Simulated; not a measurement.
# Soft modes of SnBr₂

SnBr₂ (space group Fm3̄m, No. 225); a = 7.329 Å. The plot shows phonons computed with PBE by linear response on a 4 × 4 × 4 mesh of wavevectors (a plane-wave cutoff of 420 eV and 8 × 8 × 8 k-points), at the computed lattice constants.

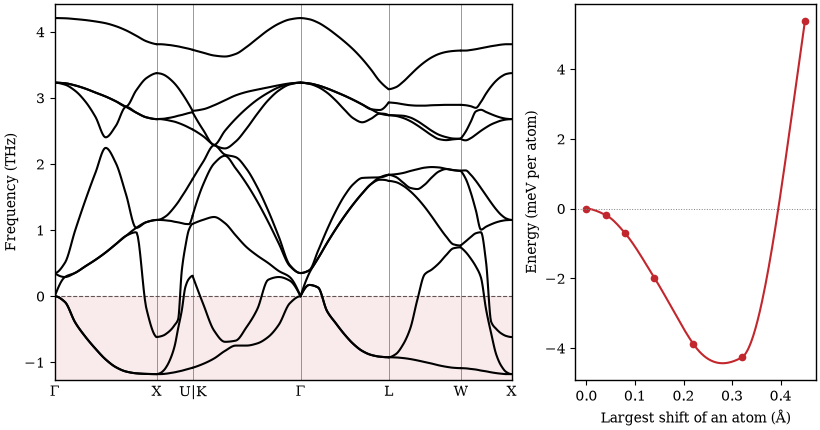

What lies below zero in the plot are imaginary frequencies. Three branches dip below zero; the softest mode has 1.18i THz, at X. In the harmonic approximation the energy therefore falls when the atoms are displaced along that mode, so this structure of SnBr₂ isn't a minimum of the energy with PBE. In it Sn has 97 % of the kinetic energy. The right-hand panel shows the energy as the atoms are moved along this pattern in the fixed cell: it falls to −4.3 meV per atom at a shift of about 0.32 Å and then rises again, one side of a double well. Interpolated over the whole Brillouin zone, roughly 20 % of the modes are imaginary. Whether the structure survives at higher temperature isn't settled by this: that takes anharmonic calculations.

The structure was drawn up for calculations; no measured crystal of this kind stands behind it.

The run (DFPT phonons, PBE, SnBr2, 3 atoms, k-mesh 8×8×8, cutoff 420 eV, q-mesh 4×4×4) took 3.4 min on 4 threads of Arm Neoverse V1, shared host.
